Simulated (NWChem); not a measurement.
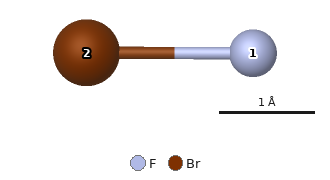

*The structure as given in the input (ball-and-stick view, seen at a tilt; atoms are numbered from 1 in the order of the input).*

Bond lengths as drawn: Br–F 1.75 Å.

## Run report: BrF (charge +1), single-point calculation

BrF (bromine fluoride), charge +1, multiplicity 2, computed with r2SCAN/cc-pVTZ, UKS (NWChem 7.3.0).

The geometry is that of the parent species in another charge or spin state. The geometry comes from this level: PBE0-D4/def2-TZVP.

What the program printed:
```
E = -72750.406594 eV
```

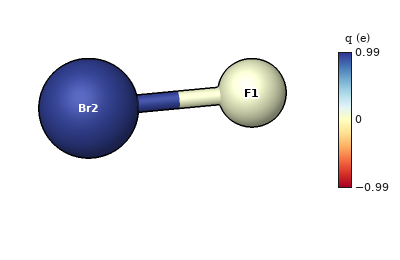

*Löwdin charges, as the colour of each atom (ball-and-stick view, seen at a tilt; atoms are numbered from 1 in the order of the input).*

By element: F +0.06 and Br +0.94 e.

This output came from the following input.

The input:
```python
from ase import Atoms
from ase.calculators.nwchem import NWChem

molecule = Atoms(['F', 'Br'], positions=[
    [-0.000000, -0.000000, 0.023210],
    [0.000000, 0.000000, 1.776730],
])

calc = NWChem(
    label='m1',
    theory='dft',
    memory='2200 mb',
    basis='cc-pVTZ',
    basispar='spherical bse',
    charge=1,
    dft={'xc': 'r2scan', 'mult': '2', 'grid': 'xfine', 'convergence': 'energy 1e-08', 'iterations': '100', 'mulliken': None},
    task='energy',
)
molecule.calc = calc

e = molecule.get_potential_energy()
print(f"E = {e:.6f} eV")
```

File m1.nwi:
```
title "m1"

permanent_dir m1

scratch_dir m1

start m1

geometry units angstrom nocenter noautosym noautoz
  F  -0.0000000000000000e+00 -0.0000000000000000e+00 2.3210000000000001e-02
  Br 0.0000000000000000e+00 0.0000000000000000e+00 1.7767299999999999e+00
end

charge 1

memory 2200 mb

basis spherical bse noprint
   * library cc-pVTZ
end

dft
  xc r2scan
  mult 2
  grid xfine
  convergence energy 1e-08
  iterations 100
  mulliken
end

task dft energy
```

Launch command:
```bash
export ASE_NWCHEM_COMMAND="nwchem PREFIX.nwi > PREFIX.nwo"
python run.py
```

Summary:

```tsv
quantity	value
outcome	converged
total energy	−2673.528152 hartree
basis functions	73
⟨S²⟩	0.754
hardware	1 thread of Intel Xeon @ 3.00GHz (Skylake/Cascade Lake), 12 GiB of memory available, shared host
wall time	2.1 min
peak memory	0.13 GiB
```
